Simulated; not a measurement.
# ZrH2SClF3: molecular dynamics (part 1 of 5)

- system: ZrH2SClF3
- method: RKS PBE/def2-SVP

It belongs to a series of runs on one base structure; here: dynamics from the highest image of the converged band. Figures and captions count atoms from 1; the log counts them from 0 in places.

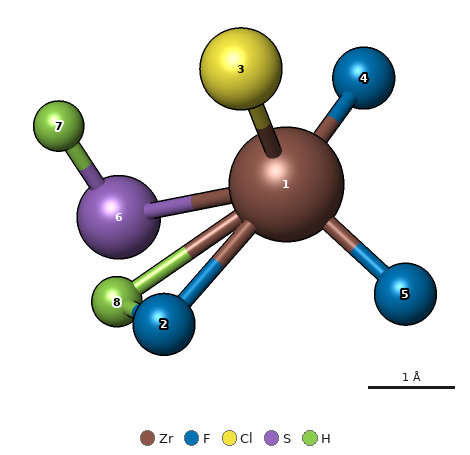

**Figure 1.** The input geometry (ball-and-stick view, seen at a tilt; atoms are numbered from 1 in the order of the input). Sticks mark near contacts. Bond lengths as drawn: Cl–Zr 2.35 Å, F–H 1.08 Å, F–Zr 1.90 to 2.26 Å, H–S 1.37 Å, H–Zr 2.41 Å and S–Zr 2.63 Å.

**The input**
```yaml
crystal:
  periodic: [false, false, false]
  atoms:
    - { symbol: Zr, position_ang: [0.271038, 0.291206, -0.020078] }
    - { symbol: F, position_ang: [0.723758, -0.388739, 2.084589] }
    - { symbol: Cl, position_ang: [2.172835, -0.785655, -0.888113] }
    - { symbol: F, position_ang: [-0.214896, 1.436396, -1.457612] }
    - { symbol: F, position_ang: [-1.309279, -0.7527, 0.108352] }
    - { symbol: S, position_ang: [0.744192, 2.301247, 1.613261] }
    - { symbol: H, position_ang: [2.034124, 2.398015, 1.174159] }
    - { symbol: H, position_ang: [0.877727, 0.662329, 2.283541] }
basis:
  gaussian: { orbitals: def2-SVP }
hamiltonian:
  xc: pbe
md:
  timestep: 0.5
  n_steps: 200
  ensemble: nve
  temperature: 300.0
  initial_velocities: maxwell_boltzmann
  seed: 10849
```

Run as:
```bash
dft run input.yaml --threads 4 --pin off --max-ram 5120MiB --backend cpu --events-out ev --progress --plain --runs-dir out
```

**Output**
```
Engine: dft, aarch64-unknown-linux-gnu
Functional definition: PBE
  parameter kappa = 0.804
  parameter beta = 0.06672455060314922
  exchange = pbe_x(kappa = kappa, mu = beta*pi^2/3)
  correlation = pbe_c(beta = beta)
1238 factors; their error is unknown
mean field evaluation 1: about -32794.5793 eV, gradient 5.6e1 eV
mean field evaluation 2: about -32710.6611 eV, gradient 2.4e2 eV
mean field evaluation 4: about -32799.1230 eV, gradient 1.8e1 eV
mean field evaluation 8: about -32799.6954 eV, gradient 1.7e-1 eV
mean field evaluation 16: about -32799.6328 eV, gradient 4.7e-4 eV
mean field -32799.63280371 eV, -1205.3642731467 hartree, gradient 6.2e-5 eV, S^2 0.000000; 0 other end points of the search recorded, 0 dependent functions left out
the calculation of the forces begins
reference -32799.63288488 eV, -1205.3642761298 hartree; 37, 37 occupied and 82, 82 virtual orbitals, 1238 factors
md step     0: t =     0.00 fs  T =   300.0 K  F+E_penalty+E_count = -32799.63280371 eV  E_kin = 0.232668 eV  conserved = -32799.40013571 eV  (29 SCF iters)
these checks for a lower state are left out or cut short: starts, cluster_reference, orbital_swaps, neighbouring_geometries, increment
1238 factors; their error is unknown
mean field -32799.63002224 eV, -1205.3641709297 hartree, gradient 8.2e-6 eV, S^2 0.000000; 0 other end points of the search recorded, 0 dependent functions left out
the calculation of the forces begins
reference -32799.63010343 eV, -1205.3641739134 hartree; 37, 37 occupied and 82, 82 virtual orbitals, 1238 factors
md step     1: t =     0.50 fs  T =   296.4 K  F+E_penalty+E_count = -32799.63002224 eV  E_kin = 0.229913 eV  conserved = -32799.40010924 eV  (31 SCF iters)
[... from here on the SCF iterations and repeated set-up lines of each step are left out, up to the last step ...]
md step     2: t =     1.00 fs  T =   286.1 K  F+E_penalty+E_count = -32799.62188162 eV  E_kin = 0.221885 eV  conserved = -32799.39999696 eV  (31 SCF iters)
md step     3: t =     1.50 fs  T =   271.3 K  F+E_penalty+E_count = -32799.61019329 eV  E_kin = 0.210375 eV  conserved = -32799.39981858 eV  (30 SCF iters)
md step     4: t =     2.00 fs  T =   255.5 K  F+E_penalty+E_count = -32799.59775903 eV  E_kin = 0.198135 eV  conserved = -32799.39962418 eV  (31 SCF iters)
md step     5: t =     2.50 fs  T =   242.6 K  F+E_penalty+E_count = -32799.58759230 eV  E_kin = 0.188113 eV  conserved = -32799.39947976 eV  (31 SCF iters)
md step     6: t =     3.00 fs  T =   235.3 K  F+E_penalty+E_count = -32799.58191674 eV  E_kin = 0.182478 eV  conserved = -32799.39943891 eV  (30 SCF iters)
md step     7: t =     3.50 fs  T =   234.5 K  F+E_penalty+E_count = -32799.58136082 eV  E_kin = 0.181845 eV  conserved = -32799.39951608 eV  (30 SCF iters)
md step     8: t =     4.00 fs  T =   238.6 K  F+E_penalty+E_count = -32799.58474293 eV  E_kin = 0.185064 eV  conserved = -32799.39967847 eV  (31 SCF iters)
md step     9: t =     4.50 fs  T =   244.6 K  F+E_penalty+E_count = -32799.58955937 eV  E_kin = 0.189696 eV  conserved = -32799.39986381 eV  (31 SCF iters)
md step    10: t =     5.00 fs  T =   248.7 K  F+E_penalty+E_count = -32799.59292276 eV  E_kin = 0.192913 eV  conserved = -32799.40000984 eV  (29 SCF iters)
md step    11: t =     5.50 fs  T =   248.1 K  F+E_penalty+E_count = -32799.59251305 eV  E_kin = 0.192434 eV  conserved = -32799.40007877 eV  (30 SCF iters)
md step    12: t =     6.00 fs  T =   241.3 K  F+E_penalty+E_count = -32799.58718025 eV  E_kin = 0.187117 eV  conserved = -32799.40006333 eV  (30 SCF iters)
md step    13: t =     6.50 fs  T =   228.4 K  F+E_penalty+E_count = -32799.57708291 eV  E_kin = 0.177103 eV  conserved = -32799.39998039 eV  (30 SCF iters)
md step    14: t =     7.00 fs  T =   210.9 K  F+E_penalty+E_count = -32799.56345205 eV  E_kin = 0.163594 eV  conserved = -32799.39985824 eV  (30 SCF iters)
md step    15: t =     7.50 fs  T =   191.4 K  F+E_penalty+E_count = -32799.54816430 eV  E_kin = 0.148438 eV  conserved = -32799.39972585 eV  (32 SCF iters)
md step    16: t =     8.00 fs  T =   172.4 K  F+E_penalty+E_count = -32799.53328832 eV  E_kin = 0.133681 eV  conserved = -32799.39960699 eV  (32 SCF iters)
md step    17: t =     8.50 fs  T =   156.3 K  F+E_penalty+E_count = -32799.52070279 eV  E_kin = 0.121185 eV  conserved = -32799.39951818 eV  (32 SCF iters)
md step    18: t =     9.00 fs  T =   144.9 K  F+E_penalty+E_count = -32799.51182172 eV  E_kin = 0.112352 eV  conserved = -32799.39946950 eV  (31 SCF iters)
md step    19: t =     9.50 fs  T =   139.2 K  F+E_penalty+E_count = -32799.50742338 eV  E_kin = 0.107958 eV  conserved = -32799.39946580 eV  (32 SCF iters)
md step    20: t =    10.00 fs  T =   139.3 K  F+E_penalty+E_count = -32799.50756646 eV  E_kin = 0.108059 eV  conserved = -32799.39950770 eV  (32 SCF iters)
md step    21: t =    10.50 fs  T =   144.4 K  F+E_penalty+E_count = -32799.51158078 eV  E_kin = 0.111989 eV  conserved = -32799.39959160 eV  (30 SCF iters)
md step    22: t =    11.00 fs  T =   152.7 K  F+E_penalty+E_count = -32799.51813267 eV  E_kin = 0.118424 eV  conserved = -32799.39970867 eV  (30 SCF iters)
md step    23: t =    11.50 fs  T =   161.9 K  F+E_penalty+E_count = -32799.52537843 eV  E_kin = 0.125535 eV  conserved = -32799.39984340 eV  (31 SCF iters)
md step    24: t =    12.00 fs  T =   169.2 K  F+E_penalty+E_count = -32799.53122610 eV  E_kin = 0.131254 eV  conserved = -32799.39997240 eV  (31 SCF iters)
md step    25: t =    12.50 fs  T =   172.3 K  F+E_penalty+E_count = -32799.53371608 eV  E_kin = 0.133651 eV  conserved = -32799.40006557 eV  (31 SCF iters)
md step    26: t =    13.00 fs  T =   169.4 K  F+E_penalty+E_count = -32799.53149554 eV  E_kin = 0.131404 eV  conserved = -32799.40009148 eV  (30 SCF iters)
md step    27: t =    13.50 fs  T =   160.2 K  F+E_penalty+E_count = -32799.52429635 eV  E_kin = 0.124268 eV  conserved = -32799.40002832 eV  (31 SCF iters)
md step    28: t =    14.00 fs  T =   146.2 K  F+E_penalty+E_count = -32799.51324691 eV  E_kin = 0.113370 eV  conserved = -32799.39987710 eV  (31 SCF iters)
md step    29: t =    14.50 fs  T =   130.4 K  F+E_penalty+E_count = -32799.50081406 eV  E_kin = 0.101141 eV  conserved = -32799.39967348 eV  (32 SCF iters)
md step    30: t =    15.00 fs  T =   117.0 K  F+E_penalty+E_count = -32799.49023166 eV  E_kin = 0.090750 eV  conserved = -32799.39948185 eV  (33 SCF iters)
md step    31: t =    15.50 fs  T =   109.8 K  F+E_penalty+E_count = -32799.48450046 eV  E_kin = 0.085127 eV  conserved = -32799.39937310 eV  (33 SCF iters)
md step    32: t =    16.00 fs  T =   110.8 K  F+E_penalty+E_count = -32799.48531061 eV  E_kin = 0.085920 eV  conserved = -32799.39939090 eV  (32 SCF iters)
md step    33: t =    16.50 fs  T =   119.7 K  F+E_penalty+E_count = -32799.49238428 eV  E_kin = 0.092856 eV  conserved = -32799.39952849 eV  (32 SCF iters)
md step    34: t =    17.00 fs  T =   133.9 K  F+E_penalty+E_count = -32799.50357674 eV  E_kin = 0.103844 eV  conserved = -32799.39973246 eV  (32 SCF iters)
md step    35: t =    17.50 fs  T =   149.2 K  F+E_penalty+E_count = -32799.51568130 eV  E_kin = 0.115751 eV  conserved = -32799.39993071 eV  (32 SCF iters)
md step    36: t =    18.00 fs  T =   161.8 K  F+E_penalty+E_count = -32799.52552972 eV  E_kin = 0.125465 eV  conserved = -32799.40006459 eV  (32 SCF iters)
md step    37: t =    18.50 fs  T =   168.6 K  F+E_penalty+E_count = -32799.53090606 eV  E_kin = 0.130798 eV  conserved = -32799.40010814 eV  (32 SCF iters)
md step    38: t =    19.00 fs  T =   168.8 K  F+E_penalty+E_count = -32799.53098384 eV  E_kin = 0.130917 eV  conserved = -32799.40006658 eV  (32 SCF iters)
md step    39: t =    19.50 fs  T =   162.9 K  F+E_penalty+E_count = -32799.52627924 eV  E_kin = 0.126314 eV  conserved = -32799.39996501 eV  (32 SCF iters)
md step    40: t =    20.00 fs  T =   152.7 K  F+E_penalty+E_count = -32799.51828524 eV  E_kin = 0.118450 eV  conserved = -32799.39983476 eV  (31 SCF iters)
md step    41: t =    20.50 fs  T =   140.9 K  F+E_penalty+E_count = -32799.50899087 eV  E_kin = 0.109287 eV  conserved = -32799.39970408 eV  (31 SCF iters)
md step    42: t =    21.00 fs  T =   130.0 K  F+E_penalty+E_count = -32799.50043178 eV  E_kin = 0.100838 eV  conserved = -32799.39959416 eV  (31 SCF iters)
md step    43: t =    21.50 fs  T =   122.3 K  F+E_penalty+E_count = -32799.49434200 eV  E_kin = 0.094823 eV  conserved = -32799.39951884 eV  (31 SCF iters)
md step    44: t =    22.00 fs  T =   119.2 K  F+E_penalty+E_count = -32799.49191928 eV  E_kin = 0.092433 eV  conserved = -32799.39948589 eV  (32 SCF iters)
md step    45: t =    22.50 fs  T =   121.4 K  F+E_penalty+E_count = -32799.49368974 eV  E_kin = 0.094191 eV  conserved = -32799.39949837 eV  (32 SCF iters)
md step    46: t =    23.00 fs  T =   128.8 K  F+E_penalty+E_count = -32799.49945349 eV  E_kin = 0.099898 eV  conserved = -32799.39955529 eV  (32 SCF iters)
md step    47: t =    23.50 fs  T =   140.1 K  F+E_penalty+E_count = -32799.50830295 eV  E_kin = 0.108652 eV  conserved = -32799.39965106 eV  (33 SCF iters)
md step    48: t =    24.00 fs  T =   153.4 K  F+E_penalty+E_count = -32799.51872041 eV  E_kin = 0.118946 eV  conserved = -32799.39977439 eV  (33 SCF iters)
md step    49: t =    24.50 fs  T =   166.2 K  F+E_penalty+E_count = -32799.52877168 eV  E_kin = 0.128865 eV  conserved = -32799.39990662 eV  (31 SCF iters)
md step    50: t =    25.00 fs  T =   175.9 K  F+E_penalty+E_count = -32799.53641391 eV  E_kin = 0.136392 eV  conserved = -32799.40002167 eV  (31 SCF iters)
md step    51: t =    25.50 fs  T =   180.3 K  F+E_penalty+E_count = -32799.53991364 eV  E_kin = 0.139825 eV  conserved = -32799.40008864 eV  (32 SCF iters)
md step    52: t =    26.00 fs  T =   178.3 K  F+E_penalty+E_count = -32799.53832389 eV  E_kin = 0.138244 eV  conserved = -32799.40008002 eV  (32 SCF iters)
md step    53: t =    26.50 fs  T =   170.1 K  F+E_penalty+E_count = -32799.53189545 eV  E_kin = 0.131912 eV  conserved = -32799.39998337 eV  (31 SCF iters)
md step    54: t =    27.00 fs  T =   157.9 K  F+E_penalty+E_count = -32799.52223844 eV  E_kin = 0.122424 eV  conserved = -32799.39981420 eV  (32 SCF iters)
md step    55: t =    27.50 fs  T =   145.0 K  F+E_penalty+E_count = -32799.51205308 eV  E_kin = 0.112433 eV  conserved = -32799.39961998 eV  (32 SCF iters)
md step    56: t =    28.00 fs  T =   135.3 K  F+E_penalty+E_count = -32799.50438403 eV  E_kin = 0.104916 eV  conserved = -32799.39946759 eV  (32 SCF iters)
md step    57: t =    28.50 fs  T =   131.8 K  F+E_penalty+E_count = -32799.50159873 eV  E_kin = 0.102184 eV  conserved = -32799.39941516 eV  (32 SCF iters)
md step    58: t =    29.00 fs  T =   135.4 K  F+E_penalty+E_count = -32799.50451183 eV  E_kin = 0.105029 eV  conserved = -32799.39948279 eV  (32 SCF iters)
md step    59: t =    29.50 fs  T =   145.0 K  F+E_penalty+E_count = -32799.51208299 eV  E_kin = 0.112441 eV  conserved = -32799.39964217 eV  (30 SCF iters)
md step    60: t =    30.00 fs  T =   157.3 K  F+E_penalty+E_count = -32799.52184070 eV  E_kin = 0.122009 eV  conserved = -32799.39983220 eV  (32 SCF iters)
md step    61: t =    30.50 fs  T =   168.7 K  F+E_penalty+E_count = -32799.53080398 eV  E_kin = 0.130815 eV  conserved = -32799.39998944 eV  (32 SCF iters)
md step    62: t =    31.00 fs  T =   175.9 K  F+E_penalty+E_count = -32799.53645560 eV  E_kin = 0.136383 eV  conserved = -32799.40007300 eV  (31 SCF iters)
md step    63: t =    31.50 fs  T =   177.1 K  F+E_penalty+E_count = -32799.53738791 eV  E_kin = 0.137314 eV  conserved = -32799.40007375 eV  (31 SCF iters)
md step    64: t =    32.00 fs  T =   172.1 K  F+E_penalty+E_count = -32799.53347969 eV  E_kin = 0.133473 eV  conserved = -32799.40000640 eV  (31 SCF iters)
md step    65: t =    32.50 fs  T =   162.2 K  F+E_penalty+E_count = -32799.52569463 eV  E_kin = 0.125797 eV  conserved = -32799.39989769 eV  (31 SCF iters)
md step    66: t =    33.00 fs  T =   149.4 K  F+E_penalty+E_count = -32799.51568208 eV  E_kin = 0.115907 eV  conserved = -32799.39977478 eV  (31 SCF iters)
md step    67: t =    33.50 fs  T =   136.3 K  F+E_penalty+E_count = -32799.50534958 eV  E_kin = 0.105689 eV  conserved = -32799.39966039 eV  (31 SCF iters)
md step    68: t =    34.00 fs  T =   125.0 K  F+E_penalty+E_count = -32799.49649946 eV  E_kin = 0.096929 eV  conserved = -32799.39957012 eV  (31 SCF iters)
md step    69: t =    34.50 fs  T =   117.4 K  F+E_penalty+E_count = -32799.49056571 eV  E_kin = 0.091052 eV  conserved = -32799.39951414 eV  (31 SCF iters)
md step    70: t =    35.00 fs  T =   114.7 K  F+E_penalty+E_count = -32799.48844184 eV  E_kin = 0.088944 eV  conserved = -32799.39949786 eV  (31 SCF iters)
md step    71: t =    35.50 fs  T =   117.2 K  F+E_penalty+E_count = -32799.49038572 eV  E_kin = 0.090863 eV  conserved = -32799.39952321 eV  (31 SCF iters)
md step    72: t =    36.00 fs  T =   124.3 K  F+E_penalty+E_count = -32799.49598799 eV  E_kin = 0.096400 eV  conserved = -32799.39958845 eV  (31 SCF iters)
md step    73: t =    36.50 fs  T =   134.8 K  F+E_penalty+E_count = -32799.50420535 eV  E_kin = 0.104518 eV  conserved = -32799.39968728 eV  (30 SCF iters)
md step    74: t =    37.00 fs  T =   146.6 K  F+E_penalty+E_count = -32799.51347123 eV  E_kin = 0.113664 eV  conserved = -32799.39980744 eV  (30 SCF iters)
md step    75: t =    37.50 fs  T =   157.3 K  F+E_penalty+E_count = -32799.52190372 eV  E_kin = 0.121974 eV  conserved = -32799.39992949 eV  (30 SCF iters)
md step    76: t =    38.00 fs  T =   164.5 K  F+E_penalty+E_count = -32799.52762402 eV  E_kin = 0.127597 eV  conserved = -32799.40002719 eV  (30 SCF iters)
md step    77: t =    38.50 fs  T =   166.5 K  F+E_penalty+E_count = -32799.52917195 eV  E_kin = 0.129100 eV  conserved = -32799.40007166 eV  (30 SCF iters)
md step    78: t =    39.00 fs  T =   162.3 K  F+E_penalty+E_count = -32799.52595112 eV  E_kin = 0.125912 eV  conserved = -32799.40003960 eV  (30 SCF iters)
md step    79: t =    39.50 fs  T =   153.0 K  F+E_penalty+E_count = -32799.51856995 eV  E_kin = 0.118644 eV  conserved = -32799.39992572 eV  (30 SCF iters)
md step    80: t =    40.00 fs  T =   140.7 K  F+E_penalty+E_count = -32799.50889568 eV  E_kin = 0.109143 eV  conserved = -32799.39975263 eV  (30 SCF iters)
md step    81: t =    40.50 fs  T =   129.1 K  F+E_penalty+E_count = -32799.49967648 eV  E_kin = 0.100105 eV  conserved = -32799.39957196 eV  (30 SCF iters)
md step    82: t =    41.00 fs  T =   121.6 K  F+E_penalty+E_count = -32799.49373917 eV  E_kin = 0.094292 eV  conserved = -32799.39944763 eV  (30 SCF iters)
md step    83: t =    41.50 fs  T =   120.7 K  F+E_penalty+E_count = -32799.49301557 eV  E_kin = 0.093588 eV  conserved = -32799.39942785 eV  (31 SCF iters)
md step    84: t =    42.00 fs  T =   126.7 K  F+E_penalty+E_count = -32799.49781767 eV  E_kin = 0.098298 eV  conserved = -32799.39951980 eV  (31 SCF iters)
md step    85: t =    42.50 fs  T =   138.0 K  F+E_penalty+E_count = -32799.50672439 eV  E_kin = 0.107038 eV  conserved = -32799.39968668 eV  (31 SCF iters)
md step    86: t =    43.00 fs  T =   151.2 K  F+E_penalty+E_count = -32799.51713440 eV  E_kin = 0.117268 eV  conserved = -32799.39986683 eV  (30 SCF iters)
md step    87: t =    43.50 fs  T =   162.7 K  F+E_penalty+E_count = -32799.52620077 eV  E_kin = 0.126198 eV  conserved = -32799.40000251 eV  (30 SCF iters)
md step    88: t =    44.00 fs  T =   169.8 K  F+E_penalty+E_count = -32799.53171616 eV  E_kin = 0.131654 eV  conserved = -32799.40006252 eV  (30 SCF iters)
md step    89: t =    44.50 fs  T =   170.9 K  F+E_penalty+E_count = -32799.53262331 eV  E_kin = 0.132579 eV  conserved = -32799.40004470 eV  (30 SCF iters)
md step    90: t =    45.00 fs  T =   166.5 K  F+E_penalty+E_count = -32799.52907811 eV  E_kin = 0.129110 eV  conserved = -32799.39996795 eV  (30 SCF iters)
md step    91: t =    45.50 fs  T =   157.7 K  F+E_penalty+E_count = -32799.52218023 eV  E_kin = 0.122320 eV  conserved = -32799.39986008 eV  (32 SCF iters)
md step    92: t =    46.00 fs  T =   146.7 K  F+E_penalty+E_count = -32799.51355662 eV  E_kin = 0.113810 eV  conserved = -32799.39974680 eV  (32 SCF iters)
md step    93: t =    46.50 fs  T =   135.8 K  F+E_penalty+E_count = -32799.50495528 eV  E_kin = 0.105307 eV  conserved = -32799.39964792 eV  (32 SCF iters)
md step    94: t =    47.00 fs  T =   126.8 K  F+E_penalty+E_count = -32799.49792606 eV  E_kin = 0.098350 eV  conserved = -32799.39957603 eV  (32 SCF iters)
md step    95: t =    47.50 fs  T =   121.3 K  F+E_penalty+E_count = -32799.49360869 eV  E_kin = 0.094071 eV  conserved = -32799.39953776 eV  (32 SCF iters)
md step    96: t =    48.00 fs  T =   120.0 K  F+E_penalty+E_count = -32799.49261201 eV  E_kin = 0.093076 eV  conserved = -32799.39953620 eV  (32 SCF iters)
md step    97: t =    48.50 fs  T =   123.0 K  F+E_penalty+E_count = -32799.49495900 eV  E_kin = 0.095387 eV  conserved = -32799.39957152 eV  (32 SCF iters)
md step    98: t =    49.00 fs  T =   129.5 K  F+E_penalty+E_count = -32799.50008414 eV  E_kin = 0.100443 eV  conserved = -32799.39964117 eV  (32 SCF iters)
md step    99: t =    49.50 fs  T =   138.2 K  F+E_penalty+E_count = -32799.50688205 eV  E_kin = 0.107144 eV  conserved = -32799.39973816 eV  (30 SCF iters)
md step   100: t =    50.00 fs  T =   147.0 K  F+E_penalty+E_count = -32799.51382463 eV  E_kin = 0.113974 eV  conserved = -32799.39985101 eV  (32 SCF iters)
md step   101: t =    50.50 fs  T =   153.7 K  F+E_penalty+E_count = -32799.51916253 eV  E_kin = 0.119202 eV  conserved = -32799.39996102 eV  (32 SCF iters)
md step   102: t =    51.00 fs  T =   156.3 K  F+E_penalty+E_count = -32799.52122995 eV  E_kin = 0.121186 eV  conserved = -32799.40004361 eV  (32 SCF iters)
md step   103: t =    51.50 fs  T =   153.1 K  F+E_penalty+E_count = -32799.51883346 eV  E_kin = 0.118762 eV  conserved = -32799.40007163 eV  (31 SCF iters)
md step   104: t =    52.00 fs  T =   143.9 K  F+E_penalty+E_count = -32799.51166035 eV  E_kin = 0.111635 eV  conserved = -32799.40002511 eV  (31 SCF iters)
md step   105: t =    52.50 fs  T =   129.8 K  F+E_penalty+E_count = -32799.50056911 eV  E_kin = 0.100667 eV  conserved = -32799.39990199 eV  (32 SCF iters)
md step   106: t =    53.00 fs  T =   113.3 K  F+E_penalty+E_count = -32799.48759133 eV  E_kin = 0.087864 eV  conserved = -32799.39972741 eV  (31 SCF iters)
md step   107: t =    53.50 fs  T =    97.9 K  F+E_penalty+E_count = -32799.47551442 eV  E_kin = 0.075961 eV  conserved = -32799.39955341 eV  (31 SCF iters)
md step   108: t =    54.00 fs  T =    87.2 K  F+E_penalty+E_count = -32799.46707314 eV  E_kin = 0.067632 eV  conserved = -32799.39944157 eV  (32 SCF iters)
md step   109: t =    54.50 fs  T =    83.3 K  F+E_penalty+E_count = -32799.46401221 eV  E_kin = 0.064577 eV  conserved = -32799.39943547 eV  (32 SCF iters)
md step   110: t =    55.00 fs  T =    86.3 K  F+E_penalty+E_count = -32799.46643099 eV  E_kin = 0.066893 eV  conserved = -32799.39953795 eV  (32 SCF iters)
md step   111: t =    55.50 fs  T =    94.2 K  F+E_penalty+E_count = -32799.47274252 eV  E_kin = 0.073034 eV  conserved = -32799.39970894 eV  (32 SCF iters)
md step   112: t =    56.00 fs  T =   103.7 K  F+E_penalty+E_count = -32799.48027757 eV  E_kin = 0.080392 eV  conserved = -32799.39988587 eV  (32 SCF iters)
md step   113: t =    56.50 fs  T =   111.2 K  F+E_penalty+E_count = -32799.48623530 eV  E_kin = 0.086223 eV  conserved = -32799.40001233 eV  (32 SCF iters)
```

The PBE/def2-SVP dynamics run behind this (8 atoms in its input) took 4.5 min on 4 threads of Arm Neoverse V2, with a peak memory of 0.18 GiB. The host was shared, so the time is rough. The program was a development build.
